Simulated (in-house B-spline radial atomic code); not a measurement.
The Pu⁶²⁺ ion in the configuration [Ar] 3d10 4s2 4p2 (open shells shared over both j by 2j + 1). Computed with an in-house B-spline radial code: Dirac-Hartree-Fock, average of configuration, Fermi nucleus, basis-set limit.

```
Z = 94
electrons = 32.0
configuration = [Ar] 3d10 4s2 4p2
hamiltonian = dirac
method = hf
spin_polarised = False
nucleus = fermi
rms_radius = 5.8948
mass_number = 244
atomic_mass = 244.064204401
speed_of_light = 137.035999084
```

Wanted: the large and small radial components of the 4p3/2 spinor.

The spinor has κ = −2: the large component has l = 1 and 2 radial nodes (r = 0.0609 and 0.174 bohr), the small one has l = 2. The small component carries 0.46 % of the norm; ⟨r⟩ = 0.297 bohr and the eigenvalue is −4155 eV.

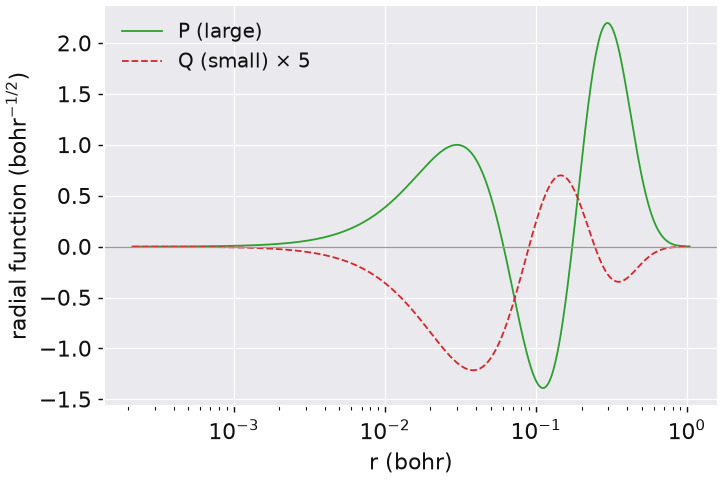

Cost: a run of the calculation behind this took 0.62 s on one thread (processor not recorded).
